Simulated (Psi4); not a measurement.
# MP2/3-21G (density fitting with def2-universal-jkfit, density fitting for correlation, sweep point 2) run of C2H3Br (vinyl bromide)

Aim: the vertical ionisation energy of C2H3Br (vinyl bromide) at MP2/3-21G (density fitting with def2-universal-jkfit, density fitting for correlation, sweep point 2), from 2 runs. 

The results are computed with Psi4 1.11.

## Step 1: Starting point

C2H3Br: 6 atoms, total charge 0, spin state singlet. As SMILES, `C=CBr`. The shape is that of a PBE0-D4/def2-TZVP optimisation.

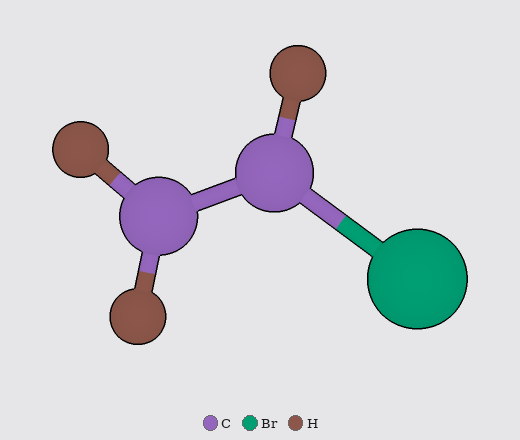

Viewed from a chosen angle; carbon purple, bromine teal, hydrogen brown.

## Step 2: The energy at MP2/3-21G (density fitting with def2-universal-jkfit, density fitting for correlation, sweep point 2)

File calc.inp:

```
memory 1.6 GB

molecule molecule1 {
  C     -0.550460     0.207600    -0.473000
  C      0.418150     0.025740     0.403150
  Br     1.201850    -1.649360     0.746820
  H     -0.963860    -0.603240    -1.059290
  H     -0.955390     1.202650    -0.619610
  H      0.849720     0.816610     1.001930
  units angstrom
  symmetry c1
}

set {
  basis           3-21G
  puream          true
  scf_type        df
  num_frozen_docc 11
  df_basis_scf    def2-universal-jkfit
}

e_tot = energy("mp2")
```

Launch:

```sh
$ psi4 -i calc.inp -o calc.out -n 1
```

calc.out:

```text
[...]
  Running in c1 symmetry.
[...]
  Nuclear repulsion =  145.186770947368899
[...]
  Multiplicity = 1
[...]
  Nalpha       = 25
  Nbeta        = 25
[...]
    Number of basis functions: 46
[...]
   @DF-RHF iter   1: -2636.98943354387802   -1.96851e+00   8.55649e-03 ADIIS/DIIS
[...]
   @DF-RHF iter  11: -2637.06903661015349   -3.63798e-12   2.94174e-09 DIIS
[...]
    Orbital Energies [Eh]
    ---------------------
    Doubly Occupied:
       1A   -486.777685     2A    -64.785976     3A    -57.974302
       4A    -57.972375     5A    -57.972294     6A    -11.238974
       7A    -11.194463     8A     -9.777615     9A     -7.359567
      10A     -7.348741    11A     -7.348686    12A     -3.089273
      13A     -3.084535    14A     -3.084386    15A     -3.072381
      16A     -3.072376    17A     -1.103420    18A     -0.978914
      19A     -0.781400    20A     -0.658168    21A     -0.603939
      22A     -0.489065    23A     -0.471145    24A     -0.403506
      25A     -0.357180
[...]
  @DF-RHF Final Energy: -2637.06903661015349
   => Energetics <=
    Nuclear Repulsion Energy =            145.1867709473688990
    One-Electron Energy =               -3962.5108830199919794
    Two-Electron Energy =                1180.2550754624694491
    Total Energy =                      -2637.0690366101534892
[...]
 Multipole Moments:
 ------------------------------------------------------------------------------------
     Multipole            Electronic (a.u.)      Nuclear  (a.u.)        Total (a.u.)
 ------------------------------------------------------------------------------------
 L = 1.  Multiply by 2.5417464519 to convert [e a0] to [Debye]
 Dipole X            :          5.9353752           -6.2451275           -0.3097523
 Dipole Y            :         -8.0182671            8.5521462            0.5338791
 Dipole Z            :          3.7185967           -3.8850681           -0.1664714
 Magnitude           :                                                    0.6392856
[...]
```

It took 3 s on 1 thread of Intel Xeon at 2.70GHz, shared host; peak memory 0.21 GiB.

## Step 3: The doublet cation at the same level

File c2h3br.inp:

```
memory 1600 mb

molecule system {
  1 2
  C     -0.550460     0.207600    -0.473000
  C      0.418150     0.025740     0.403150
  Br     1.201850    -1.649360     0.746820
  H     -0.963860    -0.603240    -1.059290
  H     -0.955390     1.202650    -0.619610
  H      0.849720     0.816610     1.001930
  units angstrom
  symmetry c1
}

set {
  basis 3-21G
  reference uhf
  puream true
  scf_type df
  num_frozen_docc 11
  maxiter 100
  df_basis_scf def2-universal-jkfit
}

e_tot = energy("mp2")
```

Launch:

```sh
$ psi4 c2h3br.inp c2h3br.out -n 1
```

c2h3br.out:

```text
[...]
  Running in c1 symmetry.
[...]
  Nuclear repulsion =  145.186770947368899
[...]
  Multiplicity = 2
[...]
  Nalpha       = 25
  Nbeta        = 24
[...]
    Number of basis functions: 46
[...]
   @DF-UHF iter   1: -2636.65683117035451   -1.63591e+00   8.32584e-03 DIIS/ADIIS
[...]
   @DF-UHF iter  19: -2636.73901895239987    0.00000e+00   4.06075e-09 DIIS
[...]
   @S^2 Observed:                8.015626880E-01
[...]
    Orbital Energies [Eh]
    ---------------------
    Alpha Occupied:
       1A   -487.097844     2A    -65.103813     3A    -58.294207
       4A    -58.291455     5A    -58.289272     6A    -11.516626
       7A    -11.473721     8A    -10.094750     9A     -7.675649
      10A     -7.672103    11A     -7.660663    12A     -3.404641
      13A     -3.403759    14A     -3.393172    15A     -3.391155
      16A     -3.388243    17A     -1.394760    18A     -1.280940
      19A     -1.040264    20A     -0.919787    21A     -0.868650
      22A     -0.767798    23A     -0.753811    24A     -0.686980
      25A     -0.661760
    Alpha Virtual:
[...]
  @DF-UHF Final Energy: -2636.73901895239987
   => Energetics <=
    Nuclear Repulsion Energy =            145.1867709473688990
    One-Electron Energy =               -3947.8035248094361123
    Two-Electron Energy =                1165.8777349096671969
    Total Energy =                      -2636.7390189523998743
  UHF NO Occupations:
  HONO-2 :   23  A 1.9992150
  HONO-1 :   24  A 1.9758277
[...]
 Multipole Moments:
 ------------------------------------------------------------------------------------
     Multipole            Electronic (a.u.)      Nuclear  (a.u.)        Total (a.u.)
 ------------------------------------------------------------------------------------
 L = 1.  Multiply by 2.5417464519 to convert [e a0] to [Debye]
 Dipole X            :          5.2464309           -6.2451275           -0.9986966
 Dipole Y            :         -7.2205151            8.5521462            1.3316311
 Dipole Z            :          3.2551814           -3.8850681           -0.6298867
 Magnitude           :                                                    1.7797173
[...]
```

Wall time 3.3 s (1 thread of Intel Xeon at 2.70GHz, shared host); peak memory 0.21 GiB.

## Step 4: What came out

At MP2/3-21G (density fitting with def2-universal-jkfit, density fitting for correlation, sweep point 2), 11 core orbitals frozen:

```
                                                                  quantity           value
                                              singlet C2H3Br: total energy  -2637.28523 Eh
                       singlet C2H3Br: HOMO energy (Hartree–Fock orbitals)        -9.72 eV
                       singlet C2H3Br: LUMO energy (Hartree–Fock orbitals)         4.37 eV
                     singlet C2H3Br: HOMO–LUMO gap (Hartree–Fock orbitals)        14.09 eV
              singlet C2H3Br: correlation energy (11 core orbitals frozen)      -216.2 mEh
                                              doublet cation: total energy  -2636.94602 Eh
doublet cation: HOMO energy (Hartree–Fock orbitals) (highest over α and β)       -17.90 eV
 doublet cation: LUMO energy (Hartree–Fock orbitals) (lowest over α and β)        -8.31 eV
              doublet cation: correlation energy (11 core orbitals frozen)      -207.0 mEh
                         doublet cation: ⟨S²⟩ of the reference determinant           0.802
                        vertical ionisation energy (to the doublet cation)        9.230 eV
```

What this shows: Removing an electron at fixed nuclei costs 9.23 eV (891 kJ/mol).
